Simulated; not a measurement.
# Phonon sideband, S = 50.0

A model of a colour centre with displaced harmonic modes; the modes are chosen for illustration and stand for no material. The left panel shows four vibrations and how strongly an electronic transition excites each, the right one the spectrum that follows at 77 K. The transition without any vibration lies at 2.340 eV (dashed).

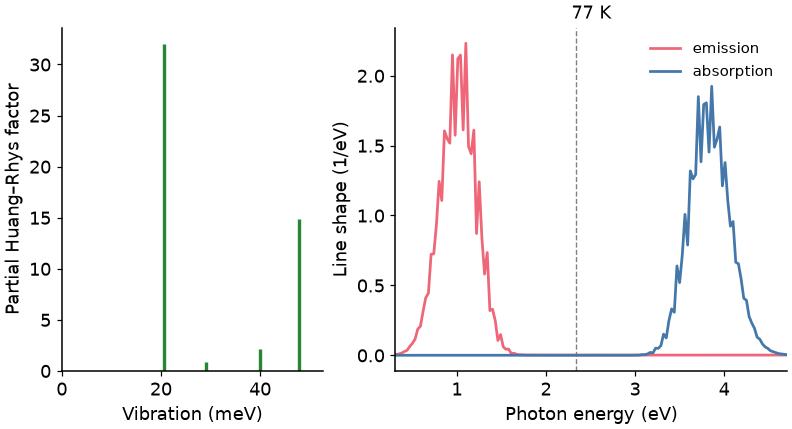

The Huang–Rhys factors add up to 49.95, the mean number of quanta that the transition leaves behind at low temperature. The mode at 47.9 meV carries the largest part of the relaxation energy, which is 1.49 eV in all. At absolute zero the zero-phonon line has a share exp(−49.95) = 2.0 × 10⁻²² of the line shape, before the factor of the photon energy that emission and absorption add, so the spectrum is all sideband. Emission peaks at 1.100 eV and absorption at 3.860 eV, on either side of the zero-phonon line.

Values given without a source come from calculations.

Measured cost: 11 s on 1 thread of Arm Neoverse N1, shared host (sum-sidebands (post-processing)).
